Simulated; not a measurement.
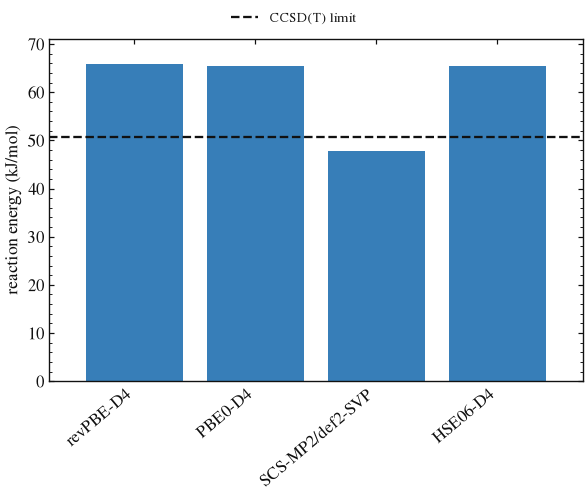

Electronic reaction energy of Si₂NH₆ (N[SiH][SiH3]) [doublet] → Si₂NH₆ ([SiH3][N][SiH3]) [doublet] (SMILES in brackets) at several levels (functionals in def2-TZVPP unless a basis is named), isolated molecules at PBE0-D4 triple-zeta geometries, minima by their frequencies, no zero-point or thermal terms. The line is frozen-core CCSD(T) at the basis limit (MP2 extrapolated from triple and quadruple zeta, plus CCSD(T) less MP2 in a smaller set). The distance of SCS-MP2/def2-SVP to the limit includes basis error.

> What range do the values span, the line included?

From 47.7 kJ/mol (SCS-MP2/def2-SVP) to 65.8 kJ/mol (revPBE-D4).

> What do zero-point energy and temperature add?

Zero-point change −14.3 kJ/mol; at 298.15 K and 1 bar the CCSD(T) limit plus thermal terms gives an enthalpy of reaction of 36.1 and a free energy of 31.2 kJ/mol (harmonic PBE0-D4 modes, ideal gas).
